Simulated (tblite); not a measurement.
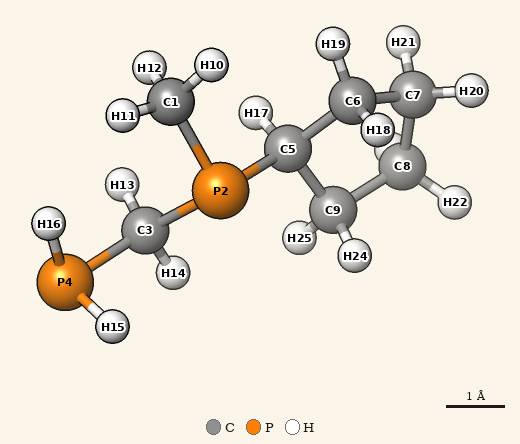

This is the input geometry for a relaxation of C7H16P2. A ball-and-stick model, seen at a tilt.

These are results of GFN2-xTB geometry optimisation, gas phase in tblite, not measurements.

```xyz
25

C     1.8194   -1.4107    0.9441
P     1.2875    0.2554    0.3388
C     2.0174    0.2223   -1.3595
P     3.8283    0.5880   -1.4595
C    -0.4764   -0.0878   -0.0305
C    -1.3386   -0.3150    1.2023
C    -2.7623   -0.1317    0.7024
C    -2.6674    0.8143   -0.4865
C    -1.1832    1.0899   -0.6973
H     1.3287   -1.6357    1.9070
H     2.8894   -1.4457    1.1001
H     1.5378   -2.1990    0.2372
H     1.8064   -0.7375   -1.8311
H     1.5130    0.9940   -1.9636
H     3.8098    1.7168   -0.5947
H     4.2332   -0.3307   -0.4390
H    -0.5494   -0.9607   -0.6896
H    -1.1230    0.4244    1.9837
H    -1.1845   -1.3021    1.6523
H    -3.4111    0.2605    1.4973
H    -3.1799   -1.0921    0.3911
H    -3.2327    1.7384   -0.3181
H    -3.0949    0.3366   -1.3654
H    -0.9355    2.0364   -0.2144
H    -0.9432    1.1959   -1.7581
```

Q: Where does the relaxation end?

A: The atom that moves furthest after the best rigid fit is H15 (0.062 Å). By element the largest moves are H 0.062 Å, P 0.061 Å, C 0.031 Å. Among the contacts that change: P4–H16 1.432 → 1.395 Å, P2–C5 1.835 → 1.866 Å, P4–H15 1.422 → 1.393 Å, C7–C8 1.522 → 1.541 Å. Among the angles between lasting bonds that change: C3–P2–C5 101.0° → 97.2°, H15–P4–H16 94.6° → 91.6°, C5–C9–H24 111.8° → 109.0°. After 33 geometry steps the energy has fallen by 0.108 eV. Cost: 0.34 s on 1 thread of Arm Neoverse V1, on a shared host.

Step by step:

```csv
step,"E − E(0), eV"
0,0.0000
1,-0.0584
2,-0.0805
3,-0.0883
4,-0.0944
5,-0.0988
6,-0.1014
7,-0.1027
8,-0.1035
9,-0.1043
10,-0.1051
11,-0.1059
12,-0.1064
14,-0.1071
15,-0.1074
16,-0.1075
17,-0.1076
18,-0.1077
20,-0.1078
21,-0.1079
22,-0.1079
23,-0.1079
25,-0.1080
26,-0.1081
27,-0.1081
28,-0.1081
29,-0.1082
31,-0.1082
32,-0.1083
33,-0.1083
```

The structure at the end:

```xyz
25

C     1.7990   -1.4060    0.9457
P     1.3033    0.2867    0.3889
C     1.9902    0.2170   -1.3454
P     3.8082    0.5836   -1.4575
C    -0.4703   -0.0931   -0.0474
C    -1.3245   -0.3280    1.1991
C    -2.7636   -0.1393    0.7099
C    -2.6740    0.8160   -0.4954
C    -1.1794    1.0908   -0.7075
H     1.3346   -1.6058    1.9094
H     2.8792   -1.4423    1.0773
H     1.4941   -2.1653    0.2258
H     1.7938   -0.7536   -1.8136
H     1.4864    0.9839   -1.9428
H     3.7806    1.6642   -0.5783
H     4.2107   -0.2823   -0.4408
H    -0.5137   -0.9717   -0.7037
H    -1.0764    0.4275    1.9487
H    -1.1677   -1.3117    1.6397
H    -3.4023    0.2589    1.4972
H    -3.1789   -1.0991    0.3997
H    -3.2213    1.7408   -0.3178
H    -3.1004    0.3465   -1.3824
H    -0.8871    2.0113   -0.1966
H    -0.9316    1.1952   -1.7632
```

After the run, drawn alike:

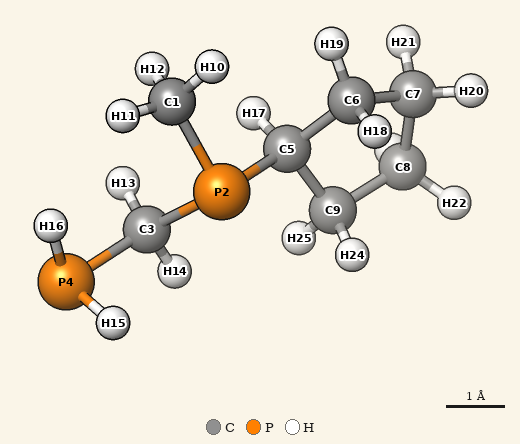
